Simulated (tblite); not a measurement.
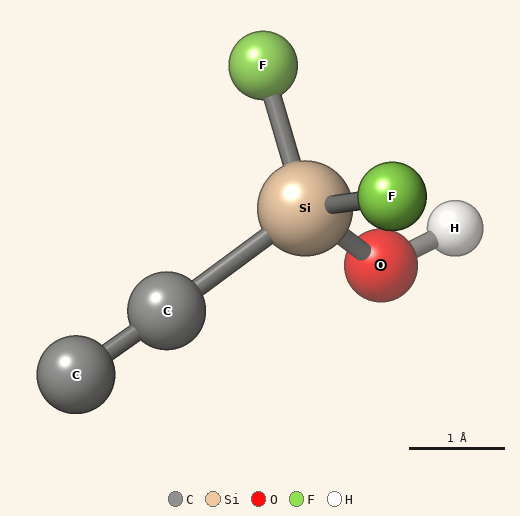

**Figure 1.** The structure (ball-and-stick view, seen at a tilt). Bond lengths as drawn: C–C 1.20 Å, C–Si 1.85 Å, F–Si 1.59 Å, H–O 0.95 Å and O–Si 1.60 Å.

Run report: C$_{2}$HF$_{2}$OSi, energy and gradient calculation

C$_{2}$HF$_{2}$OSi, multiplicity 4, computed with GFN1-xTB, U-SCC (tblite 0.8.0).

The geometry is that of the parent species in another charge or spin state. The geometry comes from this level: GFN2-xTB.

**The input (calc.py)**
```python
import json
import numpy as np
from tblite.interface import Calculator
from tblite.interface import symbols_to_numbers

symbols = list(map(str, np.loadtxt("input.xyz", skiprows=2, usecols=0, dtype=str, ndmin=1)))
numbers = np.array(symbols_to_numbers(symbols))
positions = np.loadtxt("input.xyz", skiprows=2, usecols=(1, 2, 3), ndmin=2) / 0.52917721

calculator = Calculator("GFN1-xTB", numbers, positions, charge=0, uhf=3)
calculator.set("accuracy", 0.1)
calculator.add("spin-polarization", 1.0)
wfn = calculator.singlepoint()

print(f"Energy: {wfn.get('energy'):.8f} Eh")
eps = np.atleast_2d(wfn.get("orbital-energies")) * 27.211386
occ = np.atleast_2d(wfn.get("orbital-occupations"))
filled = occ.sum(axis=0) if eps.shape[0] == 1 else occ[0]
homo = np.nonzero(filled > 0.5)[0].max()
print(f"HOMO {eps[0, homo]:.4f} eV")
if homo + 1 < eps.shape[1]:
    print(f"LUMO {eps[0, homo + 1]:.4f} eV, gap {eps[0, homo + 1] - eps[0, homo]:.4f} eV")
mu = wfn.get("dipole") * 2.541746
print(f"dipole: {np.linalg.norm(mu):.4f} D, components " + " ".join(f"{c:.4f}" for c in mu))
q = wfn.get("charges")
g = wfn.get("gradient")
print("atom     charge      dE/dx        dE/dy        dE/dz   (Eh/bohr)")
for i, s in enumerate(symbols):
    print(f"{s:<2}{i + 1:<3} {q[i]:9.4f} {g[i, 0]:12.7f} {g[i, 1]:12.7f} {g[i, 2]:12.7f}")
print(f"gradient norm {np.linalg.norm(g):.6f} Eh/bohr")
out = {k: np.asarray(wfn.get(k)).tolist() for k in ("energy", "gradient", "charges", "dipole", "orbital-energies", "orbital-occupations")}
out.update(symbols=symbols, positions=(positions * 0.529177210903).tolist())
json.dump(out, open("results.json", "w"))
```

**File input.xyz**
```
7

C      0.312210    -1.676540     2.216550
C      0.238760    -0.922140     1.289680
Si     0.184900     0.271830    -0.118410
O     -1.071100    -0.094020    -1.033430
F      1.547850     0.251410    -0.944240
F      0.120690     1.777050     0.402150
H     -1.333300     0.392410    -1.812310
```

Machine: 1 thread of Intel Xeon @ 2.50GHz (Skylake/Cascade Lake), 189 GiB of memory available, shared host.

Launch command:
```bash
python calc.py
```

**The program's output**
```
------------------------------------------------------------
  cycle        total energy    energy error   density error
------------------------------------------------------------
      1     -21.26199094389  -2.1451624E+01   6.2159118E-01
      2     -21.44988390905  -1.8789297E-01   3.5543073E-01
      3     -21.43601872528   1.3865184E-02   1.1586177E-01
      4     -21.45134098501  -1.5322260E-02   4.8664194E-02
      5     -21.45999988765  -8.6589026E-03   1.8488410E-02
      6     -21.45972509383   2.7479382E-04   1.7114087E-02
      7     -21.46108689927  -1.3618054E-03   6.0987445E-03
      8     -21.46115866554  -7.1766266E-05   3.6610086E-03
      9     -21.46123977282  -8.1107287E-05   5.4437751E-04
     10     -21.46124090292  -1.1300984E-06   1.4410272E-04
     11     -21.46124093615  -3.3232780E-08   1.0005085E-04
     12     -21.46124099259  -5.6434395E-08   2.1472767E-05
     13     -21.46124099489  -2.2997781E-09   8.5235192E-06
     14     -21.46124099528  -3.9554138E-10   2.0368695E-07
------------------------------------------------------------

 total:                                   0.017 sec
Energy: -21.46124100 Eh
HOMO -7.3295 eV
LUMO -7.2748 eV, gap 0.0547 eV
dipole: 1.7077 D, components -1.3562 -0.2894 -0.9965
atom     charge      dE/dx        dE/dy        dE/dz   (Eh/bohr)
C 1     -0.0111   -0.0162027    0.1666025   -0.2047538
C 2      0.0301    0.0166756   -0.1803342    0.2210577
Si3      0.5793   -0.0106783    0.0167845   -0.0296061
O 4     -0.4942    0.0054427   -0.0067893    0.0126762
F 5     -0.2407   -0.0023408    0.0002659    0.0012789
F 6     -0.2416    0.0003145   -0.0028273   -0.0009539
H 7      0.3782    0.0067889    0.0062978    0.0003010
gradient norm 0.391432 Eh/bohr
```

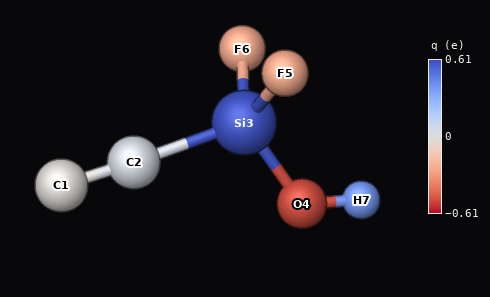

**Figure 2.** Mulliken charges, as the colour of each atom (ball-and-stick view, seen at a tilt; atoms are numbered from 1 in the order of the input). By element: C −0.01 to +0.03, Si +0.58, O −0.49, F −0.24 and H +0.38 e.

**Summary**

```json
{"quantity": "outcome", "value": "converged"}
{"quantity": "total energy", "value": "−21.461241 hartree"}
{"quantity": "basis functions", "value": "31"}
{"quantity": "largest force", "value": "14.695 eV/Å"}
{"quantity": "dipole moment", "value": "1.71 D"}
{"quantity": "peak memory", "value": "0.066 GiB"}
```

Time and hardware: the tblite run behind this (7 atoms in its input) took 0.35 s (wall time) on one thread of Intel Xeon at 2.5 GHz (Skylake/Cascade Lake). The machine was shared, so the time is rough.
